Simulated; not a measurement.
# Zr2SbSN (built on the sites of a database entry of Zr2SN2): the cell at rest, part 2 of 2

Aim: bring Zr2SbSN (built on the sites of a database entry of Zr2SN2) to small forces and stress, as phonons need.

DFT PBEsol, scalar-relativistic, plane waves, PseudoDojo norm-conserving pseudopotentials.

So far. Step 2 (A coarse first look): The coarse mesh shows no gap and a pressure of 46.7 GPa.

The structure was built from a prototype and need not be the compound's stable phase.

## 4. Relaxation (continued)

The steps of the relaxation:

```csv
step,energy less that of the first step (eV),largest force component (eV/Å),pressure (GPa),volume (Å³)
1,0.0000,0.0739,-0.10,93.40
2,-0.0009,0.1106,-0.15,93.50
3,-0.0013,0.0473,0.10,93.26
4,-0.0016,0.0067,0.01,93.37
5,-0.0016,0.0024,0.00,93.38
6*,-0.0016,0.0024,0.00,93.38
```

Relaxation steps marked * repeat the geometry before them on a plane-wave basis chosen anew for their cell, so energy and pressure can jump there.

The run keeps the 6 symmetry operations that it works with, so distortions that break them were not tested.

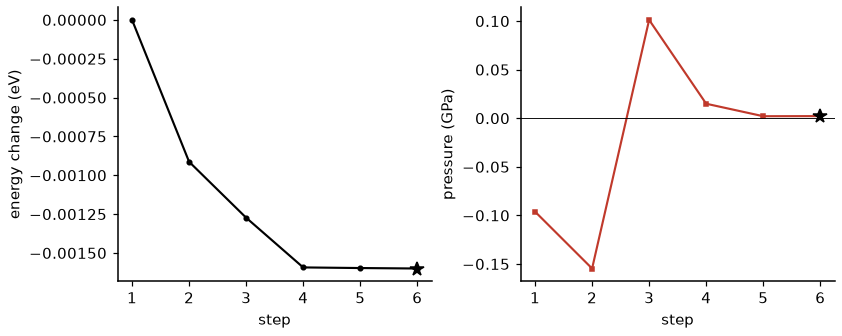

Energy and pressure along the relaxation. Stars mark steps on a basis chosen anew.

```csv
"conventional cell, symmetrised",before,after,change
a (Å),3.461,3.452,-0.3 %
b (Å),3.461,3.452,-0.3 %
c (Å),9.005,9.051,+0.5 %
volume (Å³/atom),18.68,18.68,-0.0 %
```

The atoms that moved most (Å, as changes of fractional coordinates times the final cell):

```csv
atom,dx,dy,dz,length
Zr1,0.000,0.000,-0.011,0.011
Zr2,0.000,0.000,0.009,0.009
S3,0.000,0.000,0.006,0.006
```

Final coordinates:

```xyz
5
Lattice="3.4516 0.0000 0.0000 -1.7258 2.9892 0.0000 0.0000 0.0000 9.0511" Properties=species:S:1:pos:R:3 pbc="T T T"
Zr    1.7258    0.9964    2.2463
Zr    0.0000    1.9928    7.5988
S     0.0000    0.0000    0.1890
Sb    1.7258    0.9964    5.3658
N     0.0000    1.9928    2.7022
```

This step gave:

| Property | Result |
| --- | --- |
| pressure | 0.002186 GPa |

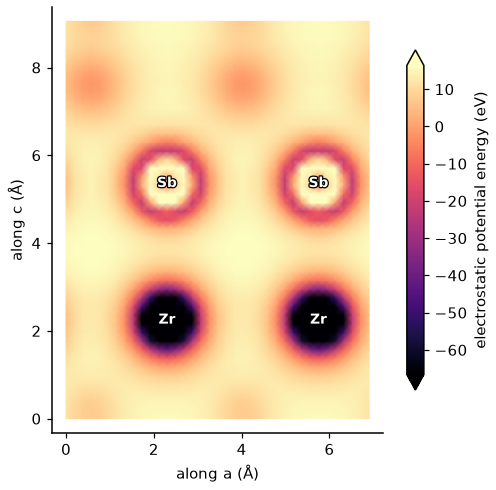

Electrostatic potential energy in the ac plane at fractional y = 0.333, with atoms of Zr and Sb within 0.2 Å of it. With pseudopotentials it is smooth inside the atoms' cores, unlike the true potential.

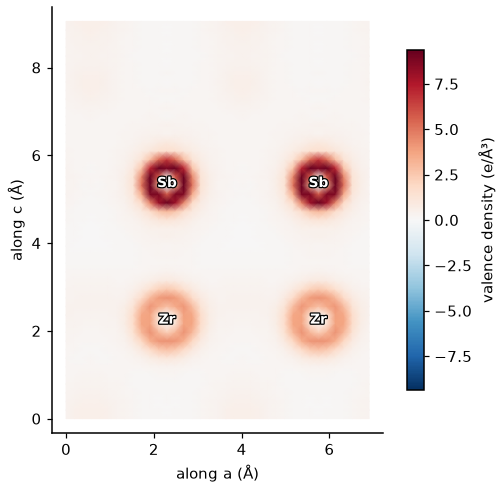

Valence density in the ac plane at fractional y = 0.333, with atoms of Zr and Sb within 0.2 Å of it. It is the smooth field of the valence electrons, not physical close to the nuclei.

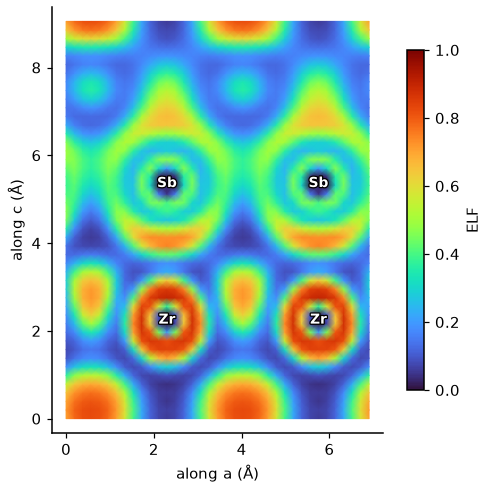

ELF in the ac plane at fractional y = 0.333, with atoms of Zr and Sb within 0.2 Å of it. It is the smooth field of the valence electrons, not physical close to the nuclei.

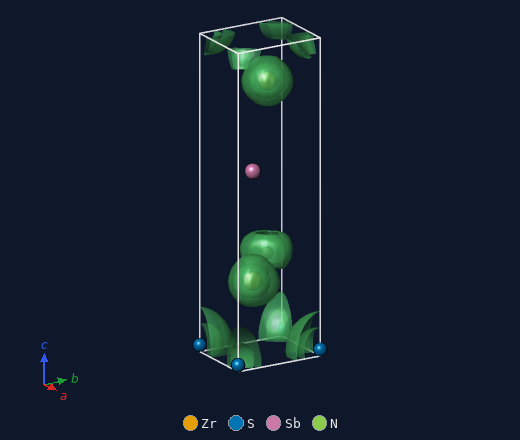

Surface of ELF = 0.82. Bonds to atoms that aren't drawn are left out.

In this step the volume went from 18.68 to 18.68 Å³/atom.

## 5. Relaxing to small forces for the phonons

Phonons need a cell at rest on their own settings, so the relaxation is repeated with tight tolerances on forces and stress on the k mesh and occupations of the first response run.

File input.yaml:

```yaml
crystal:
  lattice:
    - [3.4515939195, 0.0, 0.0]
    - [-1.7257969598, 2.9891680178, 0.0]
    - [0.0, 0.0, 9.0510597996]
  atoms:
    - { symbol: Zr, position: [0.6666666667, 0.3333333333, 0.2481805227] }
    - { symbol: Zr, position: [0.3333333333, 0.6666666667, 0.8395522761] }
    - { symbol: S, position: [0.0, 0.0, 0.0208798051] }
    - { symbol: Sb, position: [0.6666666667, 0.3333333333, 0.5928349523] }
    - { symbol: "N", position: [0.3333333333, 0.6666666667, 0.2985524438] }
kpoints:
  mp_grid: { grid: [12, 12, 4] }
hamiltonian:
  xc: pbesol
  pseudopotentials: { kind: nc, accuracy: standard }
scf:
  occupations: { method: methfessel_paxton, width: 0.2 }
output:
  forces: true
  stress: true
  eigenvalues: true
relax:
  adjacent_minimum: "off"
  f_tol: 0.001
  max_steps: 60
  cell: { stress_tol: 0.01 }
```

Launch:

```console
$ dft run input.yaml --threads 4 --pin off --max-ram 14336MiB --backend cpu --events-out ev --progress --plain --runs-dir out
```

Numbers of over 12 decimals in the logs are rounded to 6 here.

Log:

```text
[...]
Crystal: 5 atoms, lattice volume = 93.383 Å³
Basis set: ecut = 1142.878222 eV, 8245 PW (Γ), exchange–correlation on 80×80×200 points (8 copies of the dense FFT grid, shifted against one another)
Bands: 30, of which v1, the nominal top of the filled ones, is band 25 counted from 1 (24 counted from 0)
Symmetry: 6 space group operations
[...]
cell:  # Å, volume = 93.3776 Å³
    - [3.450837, 2.8861110614644246e-11, 0]
    - [-1.725418, 2.988512, 0]
    - [0, 0, 9.054473]
  atoms:
    - { symbol: Zr, position: [0.666667, 0.333333, 0.248195] }
    - { symbol: Zr, position: [0.333333, 0.666667, 0.839536] }
    - { symbol: S, position: [0, 0, 0.020928] }
    - { symbol: Sb, position: [0.666667, 0.333333, 0.592784] }
    - { symbol: N, position: [0.333333, 0.666667, 0.298556] }
[key lines of the parts left out:]
SCF converged after 8 iterations
Free energy (F): -5810.360283 eV
Fermi energy:    13.083745 eV
P = ⅓ Tr σ = 0.0027 GPa (0.027 kbar)
```

Run time: 84 s. Hardware: 4 threads of Arm Neoverse V1, shared host; peak memory 0.98 GiB.

Little changed from the start: no atom moved by 0.005 Å and no cell edge by 0.1 %.

This step gave:

```
pressure : 0.002690 GPa
```

The largest force component left is 0.72 meV/Å and the pressure is 0.003 GPa, within the tolerances set. The cell now holds 18.68 Å³/atom.

## 6. Summary of results

```yaml
space_group_after_relaxation_within_0p01_a: P3m1
lattice_constant_a: 3.451 Å
lattice_constant_b: 3.451 Å
lattice_constant_c: 9.054 Å
volume_per_atom: 18.7 Å³
```

The largest force component left is 0.72 meV/Å and the pressure is 0.003 GPa, within the tolerances set. The cell now holds 18.68 Å³/atom. The relaxation keeps the symmetry of its start, so it says nothing on stability against lower symmetry. Spin-orbit coupling is left out, which can matter for the heavy elements here. The starting cell was built on a prototype and not taken from a measurement, so the phase need not exist.

[Logs are printed without paths, hosts, clocks, repeated set-up lines and the standing remarks that a program may print on its own settings, such as how far it seeks lower states.]

[Hosts, paths, dates, database ids (printed as entryN), source tags and the programs' standing remarks are cut or masked in the printed files.]
